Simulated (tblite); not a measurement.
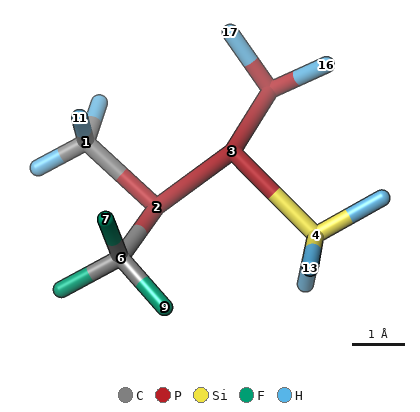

**Figure 1.** The input geometry (stick view, seen at a tilt; atoms are numbered from 1 in the order of the input).

## Frequency calculation of C2H8F3P3Si

C2H8F3P3Si, SMILES CP(P([SiH3])P)C(F)(F)F, computed with GFN2-xTB harmonic vibrations, gas phase (tblite 0.8.0).

**Input**
```
{"job": {"kind": "ir", "xc": "GFN2-xTB", "basis": "xTB"}, "charge": 0, "multiplicity": 1}
C      1.691480    -1.297683     0.981788
P      0.636523    -0.790037    -0.446140
P     -0.770961     0.520765     0.582147
Si    -2.000031     1.100809    -1.243814
P     -2.009397    -1.121469     1.285235
C      1.754923     0.615679    -0.998633
F      2.079328     1.487217    -0.033348
F      2.915239     0.133232    -1.473201
F      1.200470     1.329772    -1.991251
H      1.165437    -2.080995     1.529031
H      1.891970    -0.455652     1.646545
H      2.627367    -1.706862     0.597795
H     -1.537650     2.441023    -1.592889
H     -1.816294     0.140783    -2.333423
H     -3.395890     1.110731    -0.791758
H     -3.015560    -0.265846     1.721367
H     -1.423951    -1.149438     2.550640
```

The first line tells a small driver script what to run in tblite; the rest is the geometry in Å.

Hardware: 1 CPU thread, shared host.

Launched with:
```bash
OMP_NUM_THREADS=1 python <driver script> task.json out
```

**The program's output**
```
mode    cm-1     km/mol
  1      24.0      1.09
  2      41.4      0.53
  3      64.6      0.43
  4      85.0      2.11
  5     104.0      1.37
  6     117.1      0.78
  7     134.5      3.62
  8     147.5      1.64
  9     176.9      4.95
 10     187.2      1.33
 11     202.7      0.76
 12     254.5      0.15
 13     299.1      2.45
 14     418.6     25.41
 15     432.1     31.74
 16     461.1      8.12
 17     474.0     14.19
 18     475.2      4.71
 19     489.2     17.63
 20     524.1     25.57
 21     541.0     25.35
 22     670.8     13.35
 23     726.8    104.05
 24     733.2    142.94
 25     745.4    352.10
 26     751.3    113.02
 27     752.7     34.26
 28     777.2     11.46
 29     873.3     20.21
 30     889.8     17.05
 31    1038.6    235.82
 32    1046.2    213.64
 33    1085.9    200.69
 34    1115.7      7.40
 35    1313.8      4.07
 36    1416.5      8.62
 37    1431.0      7.53
 38    2218.1    125.84
 39    2248.1    150.50
 40    2257.6     35.46
 41    2290.3    204.27
 42    2321.9     73.25
 43    2971.7      4.06
 44    2984.5      2.86
 45    2991.1      5.66
```

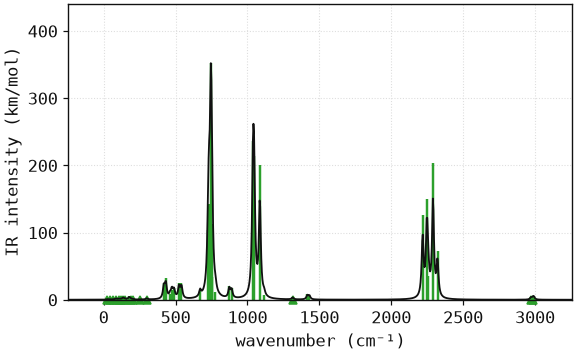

**Figure 2.** Harmonic infrared spectrum, unscaled: sticks (degenerate modes added up, dark ones marked on the axis) with a Lorentzian envelope of 16 cm⁻¹ full width, scaled to the tallest stick. 45 modes from 24 to 2991 cm⁻¹, none imaginary. The strongest line is at 745 cm⁻¹ (352 km/mol).

**Results in brief**

| quantity | value |
| --- | --- |
| outcome | converged |
| total energy | −867.4549 eV |
| zero-point energy | 59.0490 kcal/mol |
| wall time | 0.8 s |
| peak memory | 0.18 GiB |

Hardware: one thread of Arm Neoverse V2. The machine was shared with other jobs.
